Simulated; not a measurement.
Consider Ir(100) / 6.5 Å vacuum / Ir(100).

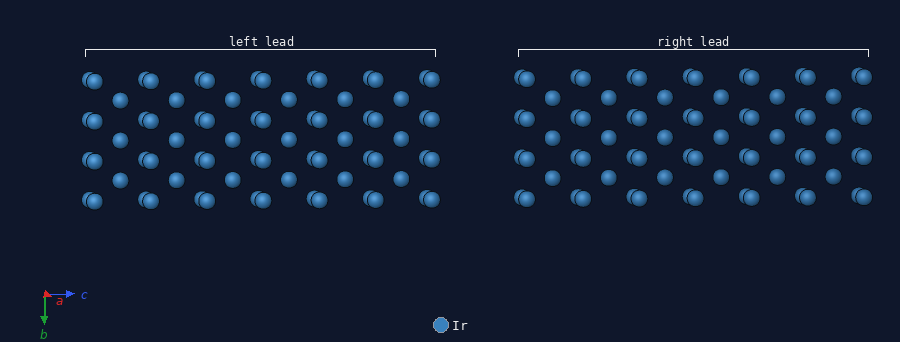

The structure (iridium blue). 1×3×1 cells are drawn. Some periodic images of atoms are drawn too.

The cell holds 26 atoms: 26 Ir. Its edges and angles: a = 2.715 Å, b = 2.715 Å, c = 66.573 Å, α = 90.0°, β = 90.0°, γ = 90.0°. It derives from Ir. Regions: left lead, 13 atoms (13 Ir); right lead, 13 atoms (13 Ir). Vacuum lies along c.

Computed with an electronic-structure code: plane-wave DFT, LDA, PAW files; density and current solved under bias between two reservoirs (Landauer), atoms on ideal sites; PAW set soft_1. Settings: cutoff 420 eV, 7×7×1 k-mesh, Fermi-Dirac occupations, smearing width 0.1 eV, left face Ir(100), right face Ir(100), gap 6.5 A, plane to plane, PAW set soft 1. Spin-orbit coupling is left out, which matters for Ir.

Bias 0 V.

Q: Give the transmission and channels, zone mean against energy at this level of theory.

Where no state propagates through the middle region, electrons only tunnel, and the transmission drops by orders of magnitude. The transmission at the mean Fermi level comes to 0.00423 (T), 1.85 (channels left) and 1.85 (channels right). At the computed energies it stays below 0.01 (T) from -0.14 to 0.252 eV.

Bias 0 V. The transmission and channels, zone mean by energy, zero at the mean Fermi level:

```tsv
energy (eV)	T	channels left	channels right
-0.288	0.00824	1.91	1.91
-0.252	0.00775	1.93	1.93
-0.216	0.00849	1.94	1.94
-0.180	0.0240	1.87	1.87
-0.144	0.00484	1.83	1.83
-0.108	0.00434	1.82	1.82
-0.072	0.00453	1.82	1.82
-0.036	0.00382	1.83	1.83
0.000	0.00423	1.85	1.85
0.036	0.00344	1.86	1.86
0.072	0.00301	1.89	1.89
0.108	0.00755	1.96	1.96
0.144	0.00822	1.92	1.92
0.180	0.00801	1.96	1.96
0.216	0.00584	2.06	2.06
0.252	0.00435	2.18	2.18
0.288	0.0177	2.19	2.19
```

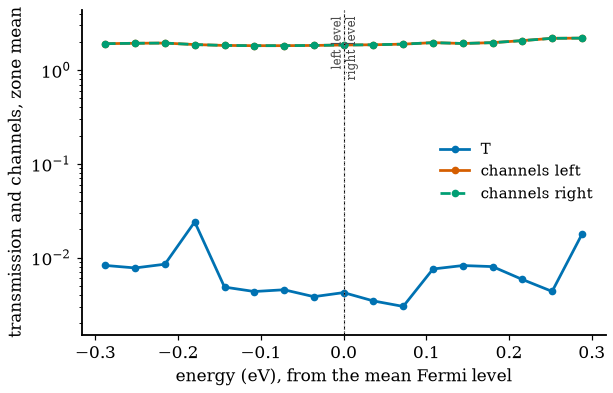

Transmission and channels, zone mean against energy.

Wall times in the study that this comes from, which may hold more runs than are used here (SCF and current under bias, LDA, Ir, 26 atoms, k-mesh 7×7×1, cutoff 420 eV): 3 runs, 9 to 10 min each, on 4 threads of Arm Neoverse V1, shared host.

[Logs are printed without paths, hosts, clocks, repeated set-up lines and the standing remarks that a program may print on its own settings, such as how far it seeks lower states.]

[Hosts, paths, dates, database ids (printed as entryN), source tags and the programs' standing remarks are cut or masked in the printed files.]
